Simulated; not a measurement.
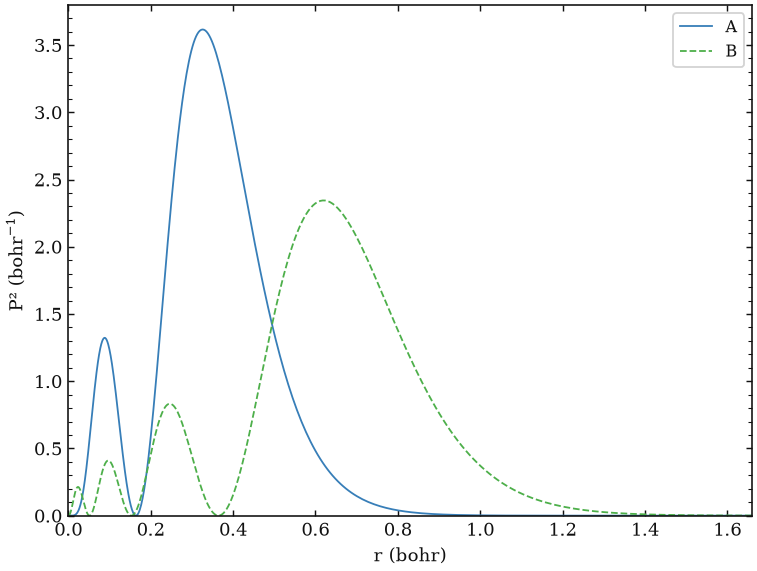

The neptunium ion Np²⁴⁺; electrons: [Xe] 4f14 5d1 (5d3/2: 1). The calculation used the in-house radial solver at this level: Dirac Kohn-Sham, PBE, spin-unpolarised, spherical densities, finite nucleus.

```
Z 93
configuration [Xe] 4f14 5d1 6s0 6p0
relativity Dirac
functional pbe,pbe
spin unpolarised
j_filling energy
nucleus finite rms 5.7436 fm
c 137.035999084
```

The plot shows the radial probability densities P² (large components) of 5p1/2 and 4d5/2.

Question: Which curve belongs to which orbital?

Answer: A is 4d5/2; B is 5p1/2. 4d5/2: outer maximum at 0.326 bohr, ⟨r⟩ = 0.353 bohr, 1 node, eigenvalue −1303 eV; 5p1/2: outer maximum at 0.620 bohr, ⟨r⟩ = 0.638 bohr, 3 nodes, eigenvalue −786.1 eV.

Timing: the run behind this needed 0.17 s (wall time) on one thread (processor not recorded).
